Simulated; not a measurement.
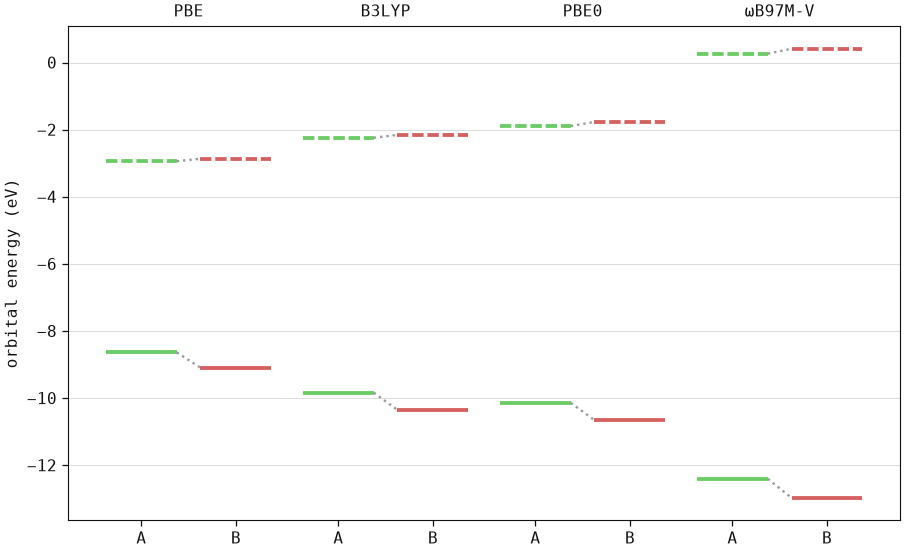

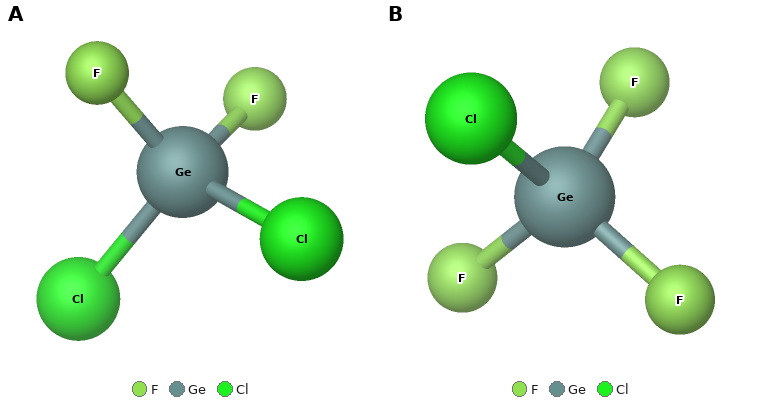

One change: A, GeCl₂F₂ (SMILES [F][Ge]([F])([Cl])[Cl]), becomes B, GeClF₃ (SMILES [F][Ge]([F])([F])[Cl]). Cl on Ge is replaced by F. HOMO (solid) and LUMO (dashed) computed in def2-TZVPP at PBE0-D4/def2-TZVP geometries, both minima by their frequencies, gas phase. Empty levels above zero depend strongly on the basis.

> What does the change do to HOMO and LUMO?

PBE: the HOMO falls by 0.46 eV, the LUMO rises by 0.07 eV, and the separation goes from 5.70 to 6.23 eV. B3LYP: the HOMO falls by 0.52 eV, the LUMO rises by 0.09 eV, and the separation goes from 7.60 to 8.20 eV. PBE0: the HOMO falls by 0.52 eV, the LUMO rises by 0.12 eV, and the separation goes from 8.25 to 8.89 eV. ωB97M-V: the HOMO falls by 0.57 eV, the LUMO rises by 0.15 eV, and the separation goes from 12.67 to 13.39 eV.

> Do the functionals agree on the effect?

They agree on the direction for both levels; the HOMO shift lies between −0.57 and −0.46 eV and the LUMO shift between 0.07 and 0.15 eV, while the separations themselves differ by up to 7.2 eV between functionals.
